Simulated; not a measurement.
SiNH₄Cl: several calculations on one system

### Relaxation

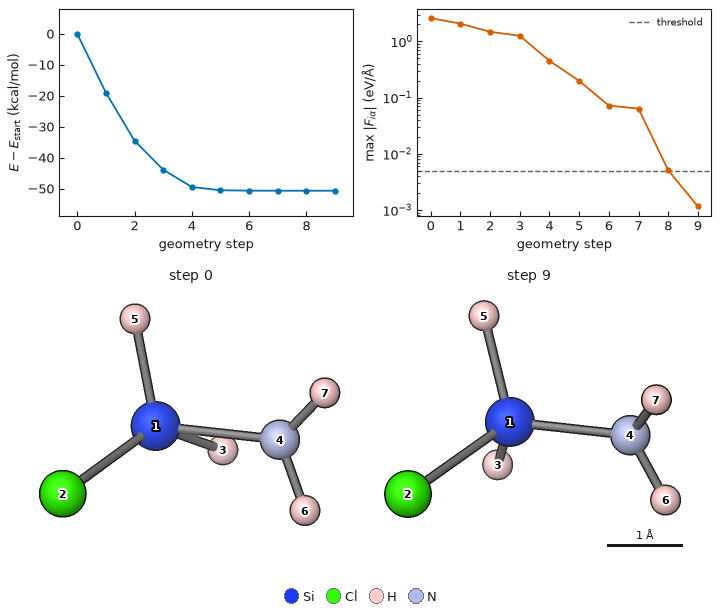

First and last geometry of a relaxation of SiNH4Cl (started from a transition state, displaced along its imaginary mode), with the history of the run. The picture is a ball-and-stick view, seen at a tilt.

All numbers below come from RKS PBE0-D4/def2-TZVP.

Input
```yaml
crystal:
  periodic: [false, false, false]
  atoms:
    - {symbol: Si, position_ang: [-0.353314, -0.444113, -0.600044]}
    - {symbol: Cl, position_ang: [1.050120, -1.943786, -1.069076]}
    - {symbol: H, position_ang: [-0.669277, 1.016945, -0.860353]}
    - {symbol: N, position_ang: [0.255078, 0.663011, 0.588811]}
    - {symbol: H, position_ang: [-1.411401, -1.213276, 0.113300]}
    - {symbol: H, position_ang: [1.023719, 1.244131, 0.261325]}
    - {symbol: H, position_ang: [0.104877, 0.676985, 1.566038]}
basis:
  gaussian: {orbitals: def2-TZVP}
hamiltonian: {xc: pbe0, dispersion: d4}
relax: {f_tol: 0.005, max_steps: 200}
```

> Read the history and describe the run.

It converged. After 9 geometry steps the energy has fallen by 50.7 kcal/mol. Largest force component: 2.6 eV/Å at the start, 0.0012 eV/Å at the end. The largest move after the best rigid fit is that of H3, 0.89 Å. By element the largest moves are H 0.89 Å, Cl 0.23 Å, Si 0.23 Å, N 0.19 Å. Near-neighbour distances that change, for instance: Si1–H3 1.517 → 1.478 Å, Si1–Cl2 2.107 → 2.071 Å, Si1–N4 1.735 → 1.701 Å, N4–H7 0.989 → 1.007 Å. Among the angles between lasting bonds that change: H3–Si1–N4 64.9° → 108.4°, Cl2–Si1–H3 141.8° → 105.8°, Si1–N4–H7 129.3° → 120.4°.

```csv
step,"E − E(0), kcal/mol","largest force component, eV/Å"
0,0.00,2.5900
1,-18.98,2.0740
2,-34.51,1.4810
3,-43.86,1.2580
4,-49.45,0.4528
5,-50.52,0.1984
6,-50.64,0.0723
7,-50.66,0.0636
8,-50.67,0.0051
9,-50.67,0.0012
```

### Relaxation

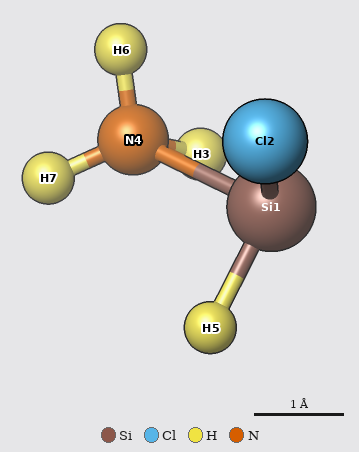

Starting structure of SiNH₄Cl (started from a transition state, displaced along its imaginary mode). Style: ball-and-stick. Shown from a free direction.

Method: RKS PBE0-D4/def2-TZVP.

The input:
```yaml
crystal:
  periodic: [false, false, false]
  atoms:
    - {symbol: Si, position_ang: [-0.443798, -0.629817, -0.880990]}
    - {symbol: Cl, position_ang: [1.113937, -2.008552, -1.009705]}
    - {symbol: H, position_ang: [-0.482274, 1.137990, -0.303238]}
    - {symbol: N, position_ang: [0.134483, 0.779721, 0.382044]}
    - {symbol: H, position_ang: [-1.372403, -1.226697, 0.168932]}
    - {symbol: H, position_ang: [1.048246, 1.213227, 0.223383]}
    - {symbol: H, position_ang: [0.001610, 0.734026, 1.419574]}
basis:
  gaussian: {orbitals: def2-TZVP}
hamiltonian: {xc: pbe0, dispersion: d4}
relax: {f_tol: 0.005, max_steps: 200}
```

Predict the outcome.

Over 13 geometry steps the energy falls by 94.4 kJ/mol. Largest force component: 2.6 eV/Å at the start, 0.0038 eV/Å at the end. H3 moves most after the best rigid fit: 0.76 Å. By element the largest moves are H 0.76 Å, Cl 0.61 Å, Si 0.24 Å, N 0.16 Å. Some distances before and after: Si1–H3 1.860 → 2.590 Å, Si1–Cl2 2.084 → 2.157 Å, Si1–N4 1.979 → 2.033 Å, N4–H7 1.047 → 1.016 Å. Bond angles that change, for instance: Si1–N4–H3 68.5° → 111.9°, H3–N4–H7 128.6° → 109.2°, Cl2–Si1–N4 107.0° → 89.3°. The run took roughly 60 core-seconds on a shared host.

Step by step:

| step | E − E(0), kJ/mol | largest force component, eV/Å |
| --- | --- | --- |
| 0 | 0.00 | 2.5810 |
| 1 | -45.14 | 1.5030 |
| 2 | -69.71 | 1.2980 |
| 3 | -82.39 | 1.6040 |
| 4 | -90.66 | 0.4479 |
| 5 | -92.13 | 0.4230 |
| 6 | -93.67 | 0.1352 |
| 7 | -93.88 | 0.0651 |
| 8 | -94.15 | 0.1432 |
| 9 | -94.19 | 0.1269 |
| 10 | -94.39 | 0.0256 |
| 11 | -94.39 | 0.0159 |
| 12 | -94.39 | 0.0087 |
| 13 | -94.40 | 0.0038 |

The structure at the end:

```xyz
7

Si   -0.4396   -0.6732   -1.1194
Cl    1.1679   -1.9211   -0.4045
H    -0.6399    1.4261    0.3838
N     0.1039    0.7528    0.2245
H    -1.4587   -1.1382   -0.0798
H     0.9233    1.2501   -0.1089
H     0.3430    0.3034    1.1042
```

After the run, drawn alike:

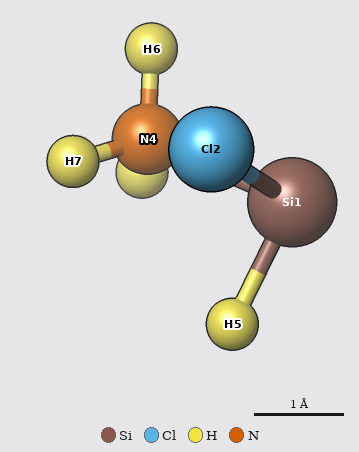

### Reaction

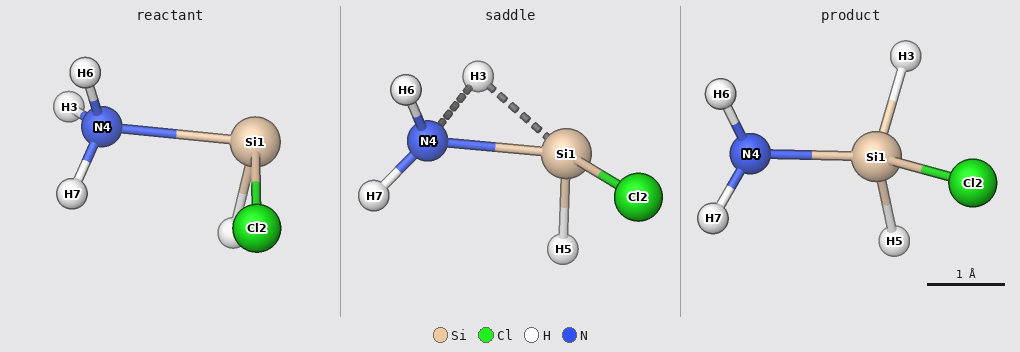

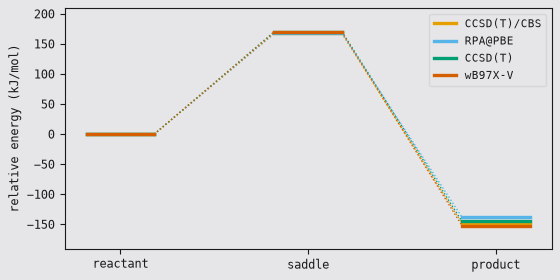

A reaction step of SiNH₄Cl, with its energy diagram. Style: ball-and-stick. Shown from a free direction. Dashed sticks mark bonds that form or break.

Stationary points at PBE0-D4/def2-TZVP, single-point energies with CCSD(T)/CBS, RPA@PBE, CCSD(T), wB97X-V (def2-TZVPP where no basis is named). The energies are electronic, without zero-point or thermal terms, and both ends are the minima reached downhill from the saddle, with any fragments still in contact. CCSD(T)/CBS stands for a frozen-core estimate: MP2 correlation extrapolated from def2-TZVPP and def2-QZVPP, CCSD(T) minus MP2 from the smaller set.

Question: Describe the step and its energetics.

Answer: From the reactant over the saddle to the product, a bond forms: Si1–H3 (2.59 → 1.63 → 1.48 Å). A bond breaks: H3–N4 (1.02 → 1.36 → 2.58 Å). Bonds that stay but change much: Si1–N4 (2.03 → 1.85 → 1.70 Å). The saddle has one imaginary mode, 1552i cm⁻¹. With CCSD(T)/CBS the barrier is 167.4 kJ/mol from the reactant and 315.8 kJ/mol from the product, and the product lies 148.4 kJ/mol below the reactant.

```tsv
level	barrier from the reactant (kJ/mol)	barrier from the product (kJ/mol)	the product less the reactant (kJ/mol)
CCSD(T)/CBS	167.4	315.8	−148.4
RPA@PBE	167.7	305.9	−138.2
CCSD(T)	170.6	315.8	−145.2
wB97X-V	169.6	321.9	−152.3
```

Against CCSD(T)/CBS, RPA@PBE comes closest on the barrier from the reactant (+0.3 kJ/mol) and CCSD(T) misses most (+3.2 kJ/mol). At 1 of the 3 structures the mean-field solution behind CCSD(T) isn't stable (a lower one of broken symmetry exists), so those energies are less reliable.
